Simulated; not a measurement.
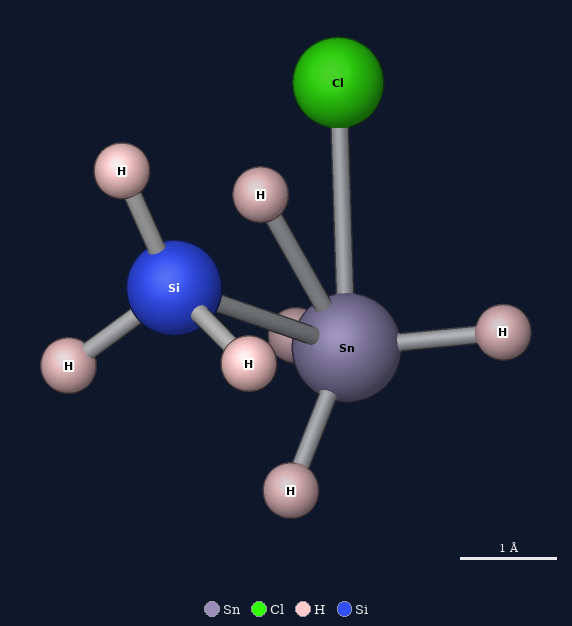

Fig. 1: The structure as given in the input (ball-and-stick view, seen at a tilt). Sticks mark near contacts. Bond lengths as drawn: Cl–Sn 2.79 Å, H–Si 1.49 to 1.50 Å, H–Sn 1.70 to 2.10 Å and Si–Sn 2.86 Å.

## Run report: SnSiH7Cl, molecular dynamics (part 1 of 4)

- system: SnSiH7Cl
- method: RKS LDA/def2-mTZVP

It belongs to a series of runs on one base structure; here: dynamics from the highest image of the converged band.

### The program's output
```
Engine: dft, aarch64-unknown-linux-gnu
Functional definition: SPW92
  exchange = slater_x
  correlation = pw_c
1128 factors; their error is unknown
mean field evaluation 1: about -26259.0702 eV, gradient 2.5e1 eV
mean field evaluation 2: about -26257.1699 eV, gradient 3.7e1 eV
mean field evaluation 4: about -26260.7153 eV, gradient 4.0e0 eV
mean field evaluation 8: about -26260.7641 eV, gradient 5.1e-2 eV
mean field evaluation 16: about -26260.7454 eV, gradient 1.8e-5 eV
mean field -26260.74544648 eV, -965.0645949855 hartree, gradient 1.8e-5 eV, S^2 0.000000; 0 other end points of the search recorded, 0 dependent functions left out
the calculation of the forces begins
reference -26260.74549688 eV, -965.0645968378 hartree; 30, 30 occupied and 71, 71 virtual orbitals, 1128 factors
md step     0: t =     0.00 fs  T =   300.0 K  F+E_penalty+E_count = -26260.74544648 eV  E_kin = 0.310224 eV  conserved = -26260.43522248 eV  (26 SCF iters)
these checks for a lower state are left out or cut short: starts, cluster_reference, orbital_swaps, neighbouring_geometries, increment
1128 factors; their error is unknown
mean field -26260.74113959 eV, -965.0644367103 hartree, gradient 1.1e-5 eV, S^2 0.000000; 0 other end points of the search recorded, 0 dependent functions left out
the calculation of the forces begins
reference -26260.74118997 eV, -965.0644385617 hartree; 30, 30 occupied and 71, 71 virtual orbitals, 1128 factors
md step     1: t =     0.50 fs  T =   295.9 K  F+E_penalty+E_count = -26260.74113959 eV  E_kin = 0.305956 eV  conserved = -26260.43518333 eV  (27 SCF iters)
[... from here on the SCF iterations and repeated set-up lines of each step are left out, up to the last step ...]
md step     2: t =     1.00 fs  T =   284.1 K  F+E_penalty+E_count = -26260.72890538 eV  E_kin = 0.293828 eV  conserved = -26260.43507724 eV  (27 SCF iters)
md step     3: t =     1.50 fs  T =   266.4 K  F+E_penalty+E_count = -26260.71041603 eV  E_kin = 0.275496 eV  conserved = -26260.43492050 eV  (28 SCF iters)
md step     4: t =     2.00 fs  T =   245.1 K  F+E_penalty+E_count = -26260.68814378 eV  E_kin = 0.253406 eV  conserved = -26260.43473794 eV  (28 SCF iters)
md step     5: t =     2.50 fs  T =   222.8 K  F+E_penalty+E_count = -26260.66497100 eV  E_kin = 0.230412 eV  conserved = -26260.43455879 eV  (28 SCF iters)
md step     6: t =     3.00 fs  T =   202.4 K  F+E_penalty+E_count = -26260.64372553 eV  E_kin = 0.209313 eV  conserved = -26260.43441249 eV  (28 SCF iters)
md step     7: t =     3.50 fs  T =   186.1 K  F+E_penalty+E_count = -26260.62671806 eV  E_kin = 0.192396 eV  conserved = -26260.43432241 eV  (29 SCF iters)
md step     8: t =     4.00 fs  T =   175.1 K  F+E_penalty+E_count = -26260.61537679 eV  E_kin = 0.181076 eV  conserved = -26260.43430043 eV  (30 SCF iters)
md step     9: t =     4.50 fs  T =   169.9 K  F+E_penalty+E_count = -26260.61005948 eV  E_kin = 0.175715 eV  conserved = -26260.43434463 eV  (29 SCF iters)
md step    10: t =     5.00 fs  T =   169.8 K  F+E_penalty+E_count = -26260.61007767 eV  E_kin = 0.175637 eV  conserved = -26260.43444111 eV  (30 SCF iters)
md step    11: t =     5.50 fs  T =   173.4 K  F+E_penalty+E_count = -26260.61390868 eV  E_kin = 0.179340 eV  conserved = -26260.43456863 eV  (29 SCF iters)
md step    12: t =     6.00 fs  T =   178.7 K  F+E_penalty+E_count = -26260.61952525 eV  E_kin = 0.184821 eV  conserved = -26260.43470446 eV  (29 SCF iters)
md step    13: t =     6.50 fs  T =   183.7 K  F+E_penalty+E_count = -26260.62475598 eV  E_kin = 0.189927 eV  conserved = -26260.43482848 eV  (29 SCF iters)
md step    14: t =     7.00 fs  T =   186.3 K  F+E_penalty+E_count = -26260.62760876 eV  E_kin = 0.192683 eV  conserved = -26260.43492570 eV  (29 SCF iters)
md step    15: t =     7.50 fs  T =   185.2 K  F+E_penalty+E_count = -26260.62651990 eV  E_kin = 0.191534 eV  conserved = -26260.43498576 eV  (28 SCF iters)
md step    16: t =     8.00 fs  T =   179.4 K  F+E_penalty+E_count = -26260.62052616 eV  E_kin = 0.185524 eV  conserved = -26260.43500262 eV  (29 SCF iters)
md step    17: t =     8.50 fs  T =   168.6 K  F+E_penalty+E_count = -26260.60936891 eV  E_kin = 0.174396 eV  conserved = -26260.43497327 eV  (28 SCF iters)
md step    18: t =     9.00 fs  T =   153.4 K  F+E_penalty+E_count = -26260.59354070 eV  E_kin = 0.158642 eV  conserved = -26260.43489835 eV  (28 SCF iters)
md step    19: t =     9.50 fs  T =   134.9 K  F+E_penalty+E_count = -26260.57426836 eV  E_kin = 0.139485 eV  conserved = -26260.43478375 eV  (29 SCF iters)
md step    20: t =    10.00 fs  T =   114.9 K  F+E_penalty+E_count = -26260.55341309 eV  E_kin = 0.118772 eV  conserved = -26260.43464142 eV  (29 SCF iters)
md step    21: t =    10.50 fs  T =    95.5 K  F+E_penalty+E_count = -26260.53326903 eV  E_kin = 0.098779 eV  conserved = -26260.43449036 eV  (29 SCF iters)
md step    22: t =    11.00 fs  T =    79.2 K  F+E_penalty+E_count = -26260.51625528 eV  E_kin = 0.081901 eV  conserved = -26260.43435459 eV  (30 SCF iters)
md step    23: t =    11.50 fs  T =    68.0 K  F+E_penalty+E_count = -26260.50453416 eV  E_kin = 0.070275 eV  conserved = -26260.43425885 eV  (29 SCF iters)
md step    24: t =    12.00 fs  T =    63.2 K  F+E_penalty+E_count = -26260.49962485 eV  E_kin = 0.065402 eV  conserved = -26260.43422239 eV  (29 SCF iters)
md step    25: t =    12.50 fs  T =    65.6 K  F+E_penalty+E_count = -26260.50210492 eV  E_kin = 0.067851 eV  conserved = -26260.43425367 eV  (28 SCF iters)
md step    26: t =    13.00 fs  T =    74.6 K  F+E_penalty+E_count = -26260.51148084 eV  E_kin = 0.077133 eV  conserved = -26260.43434808 eV  (29 SCF iters)
md step    27: t =    13.50 fs  T =    88.8 K  F+E_penalty+E_count = -26260.52626410 eV  E_kin = 0.091776 eV  conserved = -26260.43448823 eV  (28 SCF iters)
md step    28: t =    14.00 fs  T =   106.0 K  F+E_penalty+E_count = -26260.54423846 eV  E_kin = 0.109589 eV  conserved = -26260.43464972 eV  (27 SCF iters)
md step    29: t =    14.50 fs  T =   123.8 K  F+E_penalty+E_count = -26260.56284897 eV  E_kin = 0.128044 eV  conserved = -26260.43480498 eV  (29 SCF iters)
md step    30: t =    15.00 fs  T =   139.9 K  F+E_penalty+E_count = -26260.57963508 eV  E_kin = 0.144706 eV  conserved = -26260.43492892 eV  (29 SCF iters)
md step    31: t =    15.50 fs  T =   152.4 K  F+E_penalty+E_count = -26260.59262826 eV  E_kin = 0.157626 eV  conserved = -26260.43500246 eV  (28 SCF iters)
md step    32: t =    16.00 fs  T =   160.2 K  F+E_penalty+E_count = -26260.60065587 eV  E_kin = 0.165641 eV  conserved = -26260.43501482 eV  (28 SCF iters)
md step    33: t =    16.50 fs  T =   163.0 K  F+E_penalty+E_count = -26260.60351159 eV  E_kin = 0.168546 eV  conserved = -26260.43496525 eV  (27 SCF iters)
md step    34: t =    17.00 fs  T =   161.6 K  F+E_penalty+E_count = -26260.60196623 eV  E_kin = 0.167103 eV  conserved = -26260.43486357 eV  (27 SCF iters)
md step    35: t =    17.50 fs  T =   157.5 K  F+E_penalty+E_count = -26260.59761016 eV  E_kin = 0.162881 eV  conserved = -26260.43472932 eV  (27 SCF iters)
md step    36: t =    18.00 fs  T =   152.7 K  F+E_penalty+E_count = -26260.59254327 eV  E_kin = 0.157954 eV  conserved = -26260.43458890 eV  (27 SCF iters)
md step    37: t =    18.50 fs  T =   149.4 K  F+E_penalty+E_count = -26260.58896210 eV  E_kin = 0.154492 eV  conserved = -26260.43446997 eV  (27 SCF iters)
md step    38: t =    19.00 fs  T =   149.2 K  F+E_penalty+E_count = -26260.58872896 eV  E_kin = 0.154334 eV  conserved = -26260.43439498 eV  (27 SCF iters)
md step    39: t =    19.50 fs  T =   153.4 K  F+E_penalty+E_count = -26260.59302151 eV  E_kin = 0.158646 eV  conserved = -26260.43437595 eV  (27 SCF iters)
md step    40: t =    20.00 fs  T =   162.2 K  F+E_penalty+E_count = -26260.60214362 eV  E_kin = 0.167731 eV  conserved = -26260.43441225 eV  (27 SCF iters)
md step    41: t =    20.50 fs  T =   175.1 K  F+E_penalty+E_count = -26260.61553008 eV  E_kin = 0.181038 eV  conserved = -26260.43449255 eV  (27 SCF iters)
md step    42: t =    21.00 fs  T =   190.8 K  F+E_penalty+E_count = -26260.63191835 eV  E_kin = 0.197319 eV  conserved = -26260.43459918 eV  (28 SCF iters)
md step    43: t =    21.50 fs  T =   207.8 K  F+E_penalty+E_count = -26260.64962107 eV  E_kin = 0.214907 eV  conserved = -26260.43471359 eV  (28 SCF iters)
md step    44: t =    22.00 fs  T =   224.4 K  F+E_penalty+E_count = -26260.66682069 eV  E_kin = 0.232001 eV  conserved = -26260.43481951 eV  (28 SCF iters)
md step    45: t =    22.50 fs  T =   238.8 K  F+E_penalty+E_count = -26260.68183178 eV  E_kin = 0.246927 eV  conserved = -26260.43490473 eV  (28 SCF iters)
md step    46: t =    23.00 fs  T =   249.8 K  F+E_penalty+E_count = -26260.69330373 eV  E_kin = 0.258343 eV  conserved = -26260.43496032 eV  (27 SCF iters)
md step    47: t =    23.50 fs  T =   256.6 K  F+E_penalty+E_count = -26260.70036647 eV  E_kin = 0.265386 eV  conserved = -26260.43498061 eV  (27 SCF iters)
md step    48: t =    24.00 fs  T =   258.9 K  F+E_penalty+E_count = -26260.70272544 eV  E_kin = 0.267763 eV  conserved = -26260.43496246 eV  (27 SCF iters)
md step    49: t =    24.50 fs  T =   257.0 K  F+E_penalty+E_count = -26260.70070954 eV  E_kin = 0.265804 eV  conserved = -26260.43490599 eV  (27 SCF iters)
md step    50: t =    25.00 fs  T =   251.9 K  F+E_penalty+E_count = -26260.69525988 eV  E_kin = 0.260443 eV  conserved = -26260.43481683 eV  (27 SCF iters)
md step    51: t =    25.50 fs  T =   244.8 K  F+E_penalty+E_count = -26260.68783470 eV  E_kin = 0.253128 eV  conserved = -26260.43470675 eV  (27 SCF iters)
md step    52: t =    26.00 fs  T =   237.5 K  F+E_penalty+E_count = -26260.68021471 eV  E_kin = 0.245621 eV  conserved = -26260.43459348 eV  (27 SCF iters)
md step    53: t =    26.50 fs  T =   231.8 K  F+E_penalty+E_count = -26260.67421516 eV  E_kin = 0.239716 eV  conserved = -26260.43449869 eV  (27 SCF iters)
md step    54: t =    27.00 fs  T =   229.1 K  F+E_penalty+E_count = -26260.67134739 eV  E_kin = 0.236905 eV  conserved = -26260.43444226 eV  (27 SCF iters)
md step    55: t =    27.50 fs  T =   230.2 K  F+E_penalty+E_count = -26260.67251053 eV  E_kin = 0.238074 eV  conserved = -26260.43443663 eV  (27 SCF iters)
md step    56: t =    28.00 fs  T =   235.3 K  F+E_penalty+E_count = -26260.67780019 eV  E_kin = 0.243317 eV  conserved = -26260.43448299 eV  (27 SCF iters)
md step    57: t =    28.50 fs  T =   243.6 K  F+E_penalty+E_count = -26260.68649305 eV  E_kin = 0.251922 eV  conserved = -26260.43457060 eV  (27 SCF iters)
md step    58: t =    29.00 fs  T =   253.9 K  F+E_penalty+E_count = -26260.69721338 eV  E_kin = 0.262533 eV  conserved = -26260.43468061 eV  (26 SCF iters)
md step    59: t =    29.50 fs  T =   264.4 K  F+E_penalty+E_count = -26260.70822929 eV  E_kin = 0.273439 eV  conserved = -26260.43479064 eV  (27 SCF iters)
md step    60: t =    30.00 fs  T =   273.6 K  F+E_penalty+E_count = -26260.71780222 eV  E_kin = 0.282921 eV  conserved = -26260.43488074 eV  (27 SCF iters)
md step    61: t =    30.50 fs  T =   280.0 K  F+E_penalty+E_count = -26260.72451050 eV  E_kin = 0.289575 eV  conserved = -26260.43493519 eV  (28 SCF iters)
md step    62: t =    31.00 fs  T =   282.9 K  F+E_penalty+E_count = -26260.72750010 eV  E_kin = 0.292555 eV  conserved = -26260.43494475 eV  (27 SCF iters)
md step    63: t =    31.50 fs  T =   282.1 K  F+E_penalty+E_count = -26260.72663313 eV  E_kin = 0.291726 eV  conserved = -26260.43490729 eV  (28 SCF iters)
md step    64: t =    32.00 fs  T =   278.2 K  F+E_penalty+E_count = -26260.72252000 eV  E_kin = 0.287691 eV  conserved = -26260.43482871 eV  (28 SCF iters)
md step    65: t =    32.50 fs  T =   272.4 K  F+E_penalty+E_count = -26260.71642354 eV  E_kin = 0.281701 eV  conserved = -26260.43472251 eV  (28 SCF iters)
md step    66: t =    33.00 fs  T =   266.3 K  F+E_penalty+E_count = -26260.71003626 eV  E_kin = 0.275427 eV  conserved = -26260.43460922 eV  (28 SCF iters)
md step    67: t =    33.50 fs  T =   261.7 K  F+E_penalty+E_count = -26260.70515359 eV  E_kin = 0.270641 eV  conserved = -26260.43451265 eV  (28 SCF iters)
md step    68: t =    34.00 fs  T =   260.0 K  F+E_penalty+E_count = -26260.70330522 eV  E_kin = 0.268852 eV  conserved = -26260.43445301 eV  (28 SCF iters)
md step    69: t =    34.50 fs  T =   262.1 K  F+E_penalty+E_count = -26260.70543892 eV  E_kin = 0.270997 eV  conserved = -26260.43444151 eV  (28 SCF iters)
md step    70: t =    35.00 fs  T =   268.1 K  F+E_penalty+E_count = -26260.71174465 eV  E_kin = 0.277267 eV  conserved = -26260.43447731 eV  (28 SCF iters)
md step    71: t =    35.50 fs  T =   277.7 K  F+E_penalty+E_count = -26260.72166614 eV  E_kin = 0.287118 eV  conserved = -26260.43454831 eV  (27 SCF iters)
md step    72: t =    36.00 fs  T =   289.6 K  F+E_penalty+E_count = -26260.73408397 eV  E_kin = 0.299448 eV  conserved = -26260.43463633 eV  (27 SCF iters)
md step    73: t =    36.50 fs  T =   302.6 K  F+E_penalty+E_count = -26260.74759666 eV  E_kin = 0.312873 eV  conserved = -26260.43472318 eV  (28 SCF iters)
md step    74: t =    37.00 fs  T =   315.3 K  F+E_penalty+E_count = -26260.76080948 eV  E_kin = 0.326015 eV  conserved = -26260.43479465 eV  (28 SCF iters)
md step    75: t =    37.50 fs  T =   326.6 K  F+E_penalty+E_count = -26260.77256361 eV  E_kin = 0.337721 eV  conserved = -26260.43484259 eV  (28 SCF iters)
md step    76: t =    38.00 fs  T =   335.8 K  F+E_penalty+E_count = -26260.78207711 eV  E_kin = 0.347214 eV  conserved = -26260.43486313 eV  (29 SCF iters)
md step    77: t =    38.50 fs  T =   342.5 K  F+E_penalty+E_count = -26260.78901187 eV  E_kin = 0.354156 eV  conserved = -26260.43485582 eV  (26 SCF iters)
md step    78: t =    39.00 fs  T =   346.8 K  F+E_penalty+E_count = -26260.79349006 eV  E_kin = 0.358669 eV  conserved = -26260.43482105 eV  (28 SCF iters)
md step    79: t =    39.50 fs  T =   349.4 K  F+E_penalty+E_count = -26260.79608466 eV  E_kin = 0.361324 eV  conserved = -26260.43476084 eV  (29 SCF iters)
md step    80: t =    40.00 fs  T =   351.1 K  F+E_penalty+E_count = -26260.79778106 eV  E_kin = 0.363101 eV  conserved = -26260.43468002 eV  (28 SCF iters)
md step    81: t =    40.50 fs  T =   353.3 K  F+E_penalty+E_count = -26260.79989095 eV  E_kin = 0.365303 eV  conserved = -26260.43458780 eV  (28 SCF iters)
md step    82: t =    41.00 fs  T =   357.2 K  F+E_penalty+E_count = -26260.80389473 eV  E_kin = 0.369396 eV  conserved = -26260.43449914 eV  (29 SCF iters)
md step    83: t =    41.50 fs  T =   364.4 K  F+E_penalty+E_count = -26260.81120285 eV  E_kin = 0.376771 eV  conserved = -26260.43443210 eV  (28 SCF iters)
md step    84: t =    42.00 fs  T =   375.7 K  F+E_penalty+E_count = -26260.82286851 eV  E_kin = 0.388464 eV  conserved = -26260.43440442 eV  (29 SCF iters)
md step    85: t =    42.50 fs  T =   391.5 K  F+E_penalty+E_count = -26260.83931592 eV  E_kin = 0.404889 eV  conserved = -26260.43442710 eV  (29 SCF iters)
md step    86: t =    43.00 fs  T =   411.6 K  F+E_penalty+E_count = -26260.86017260 eV  E_kin = 0.425672 eV  conserved = -26260.43450025 eV  (29 SCF iters)
md step    87: t =    43.50 fs  T =   434.8 K  F+E_penalty+E_count = -26260.88427199 eV  E_kin = 0.449660 eV  conserved = -26260.43461179 eV  (28 SCF iters)
md step    88: t =    44.00 fs  T =   459.4 K  F+E_penalty+E_count = -26260.90984355 eV  E_kin = 0.475103 eV  conserved = -26260.43474027 eV  (27 SCF iters)
md step    89: t =    44.50 fs  T =   483.5 K  F+E_penalty+E_count = -26260.93484676 eV  E_kin = 0.499986 eV  conserved = -26260.43486070 eV  (27 SCF iters)
md step    90: t =    45.00 fs  T =   505.2 K  F+E_penalty+E_count = -26260.95736309 eV  E_kin = 0.522413 eV  conserved = -26260.43495010 eV  (27 SCF iters)
md step    91: t =    45.50 fs  T =   523.1 K  F+E_penalty+E_count = -26260.97595619 eV  E_kin = 0.540964 eV  conserved = -26260.43499251 eV  (28 SCF iters)
md step    92: t =    46.00 fs  T =   536.7 K  F+E_penalty+E_count = -26260.98992945 eV  E_kin = 0.554949 eV  conserved = -26260.43498034 eV  (27 SCF iters)
md step    93: t =    46.50 fs  T =   545.9 K  F+E_penalty+E_count = -26260.99944913 eV  E_kin = 0.564534 eV  conserved = -26260.43491516 eV  (27 SCF iters)
md step    94: t =    47.00 fs  T =   551.9 K  F+E_penalty+E_count = -26261.00552311 eV  E_kin = 0.570716 eV  conserved = -26260.43480681 eV  (27 SCF iters)
md step    95: t =    47.50 fs  T =   556.2 K  F+E_penalty+E_count = -26261.00984435 eV  E_kin = 0.575172 eV  conserved = -26260.43467281 eV  (27 SCF iters)
md step    96: t =    48.00 fs  T =   560.9 K  F+E_penalty+E_count = -26261.01451431 eV  E_kin = 0.579978 eV  conserved = -26260.43453601 eV  (26 SCF iters)
md step    97: t =    48.50 fs  T =   567.9 K  F+E_penalty+E_count = -26261.02167869 eV  E_kin = 0.587257 eV  conserved = -26260.43442189 eV  (27 SCF iters)
md step    98: t =    49.00 fs  T =   579.0 K  F+E_penalty+E_count = -26261.03312782 eV  E_kin = 0.598775 eV  conserved = -26260.43435315 eV  (27 SCF iters)
md step    99: t =    49.50 fs  T =   595.3 K  F+E_penalty+E_count = -26261.04994193 eV  E_kin = 0.615598 eV  conserved = -26260.43434408 eV  (27 SCF iters)
md step   100: t =    50.00 fs  T =   616.8 K  F+E_penalty+E_count = -26261.07226833 eV  E_kin = 0.637872 eV  conserved = -26260.43439628 eV  (27 SCF iters)
md step   101: t =    50.50 fs  T =   642.9 K  F+E_penalty+E_count = -26261.09929518 eV  E_kin = 0.664797 eV  conserved = -26260.43449787 eV  (27 SCF iters)
md step   102: t =    51.00 fs  T =   671.9 K  F+E_penalty+E_count = -26261.12943271 eV  E_kin = 0.694806 eV  conserved = -26260.43462690 eV  (27 SCF iters)
md step   103: t =    51.50 fs  T =   702.0 K  F+E_penalty+E_count = -26261.16064957 eV  E_kin = 0.725892 eV  conserved = -26260.43475768 eV  (27 SCF iters)
md step   104: t =    52.00 fs  T =   731.1 K  F+E_penalty+E_count = -26261.19086988 eV  E_kin = 0.756002 eV  conserved = -26260.43486764 eV  (28 SCF iters)
md step   105: t =    52.50 fs  T =   757.6 K  F+E_penalty+E_count = -26261.21833118 eV  E_kin = 0.783390 eV  conserved = -26260.43494107 eV  (27 SCF iters)
md step   106: t =    53.00 fs  T =   780.3 K  F+E_penalty+E_count = -26261.24183798 eV  E_kin = 0.806867 eV  conserved = -26260.43497092 eV  (27 SCF iters)
md step   107: t =    53.50 fs  T =   798.7 K  F+E_penalty+E_count = -26261.26088556 eV  E_kin = 0.825929 eV  conserved = -26260.43495669 eV  (28 SCF iters)
md step   108: t =    54.00 fs  T =   813.1 K  F+E_penalty+E_count = -26261.27567309 eV  E_kin = 0.840770 eV  conserved = -26260.43490342 eV  (28 SCF iters)
md step   109: t =    54.50 fs  T =   824.1 K  F+E_penalty+E_count = -26261.28703363 eV  E_kin = 0.852215 eV  conserved = -26260.43481858 eV  (28 SCF iters)
md step   110: t =    55.00 fs  T =   833.2 K  F+E_penalty+E_count = -26261.29631529 eV  E_kin = 0.861604 eV  conserved = -26260.43471162 eV  (28 SCF iters)
md step   111: t =    55.50 fs  T =   841.9 K  F+E_penalty+E_count = -26261.30522657 eV  E_kin = 0.870633 eV  conserved = -26260.43459396 eV  (28 SCF iters)
md step   112: t =    56.00 fs  T =   852.1 K  F+E_penalty+E_count = -26261.31564758 eV  E_kin = 0.881168 eV  conserved = -26260.43447931 eV  (28 SCF iters)
md step   113: t =    56.50 fs  T =   865.5 K  F+E_penalty+E_count = -26261.32940382 eV  E_kin = 0.895020 eV  conserved = -26260.43438405 eV  (28 SCF iters)
```

The LDA/def2-mTZVP dynamics run behind this (10 atoms in its input) took 2.2 min on 4 threads of Arm Neoverse V1, with a peak memory of 0.15 GiB. Command: `dft run input.yaml --threads 4 --pin off --max-ram 5120MiB --backend cpu --events-out ev --progress --plain --runs-dir out`. The host was shared, so the time is rough. The program was a development build.
